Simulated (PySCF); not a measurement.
C$_{4}$H$_{4}$GeO$_{3}$ (SMILES C#CC(=O)O[C](=O)[GeH3])

Input

```
{"job": {"kind": "uv", "xc": "CAM-B3LYP", "basis": "def2-SVPD", "nstates": 8, "ntriplets": 3}, "charge": 0, "multiplicity": 1}
C      3.305418     0.888536    -0.119658
C      2.409720     0.203188     0.290616
C      1.351526    -0.626049     0.806414
O      1.486246    -1.556704     1.535276
O      0.150486    -0.168760     0.296763
C     -1.072676    -0.644705     0.686501
O     -1.266352    -1.429857     1.555291
Ge    -2.383501     0.278947    -0.477274
H      4.090079     1.488444    -0.479390
H     -2.167398     1.750875    -0.365933
H     -2.124376    -0.105910    -1.895837
H     -3.777975    -0.078691    -0.094077
```

Launched as:

```sh
OMP_NUM_THREADS=1 python probes_run.py task.json out
```

Geometry: GFN2-xTB.

Method: PySCF 2.14.0, CAM-B3LYP/def2-SVPD, SCF density, gas phase.

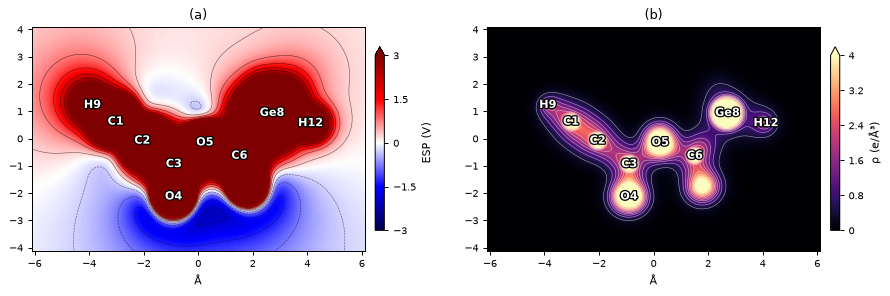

Figure 1. (a) electrostatic potential; (b) total electron density on the plane of atoms C2, C3 and O4.

> Describe what can be read from this map.

The section cuts through C, O, Ge and H sites.
C–O (1.19 Å): the density is about 3.5 e/Å³ at the midpoint.
C–C (1.20 Å): the density is about 2.7 e/Å³ at the midpoint.
C–Ge (1.98 Å): ρ at the midpoint is about 0.87 e/Å³.
C–H (1.05 Å): ρ at the midpoint is about 2.1 e/Å³.
C–O (1.37 Å): ρ is about 2.3 e/Å³ halfway, with its minimum of 1.9 e/Å³ about 0.5 Å from C.
In this plane, outside the dense part of the molecule, the potential is most negative (−2.0 V) near O4.

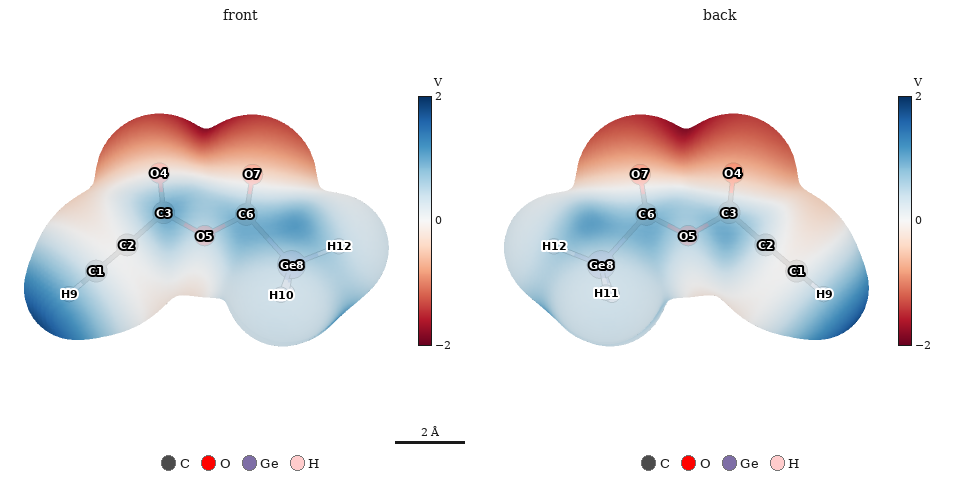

Figure 2. The molecular electrostatic potential painted on the density surface at 0.001 e/bohr³, seen from the front and from behind; the colour scale runs from red (negative) to blue (positive).

> Which sites attract a positive test charge, and which a negative one?

A positive charge is drawn to the negative regions and a negative charge to the positive ones. The most negative region (about −1.7 V) lies over O4 and O7, the most positive (about +1.7 V) over H9.

> How polar is the molecule by this calculation?

Its dipole moment is 4.40 D.

Cost: the TDDFT CAM-B3LYP/def2-SVPD run behind this (12 atoms in its input) took 70 s (wall time) on one thread of Arm Neoverse V2, with a peak memory of 1.1 GiB. The host was shared with other jobs, which can slow a run.
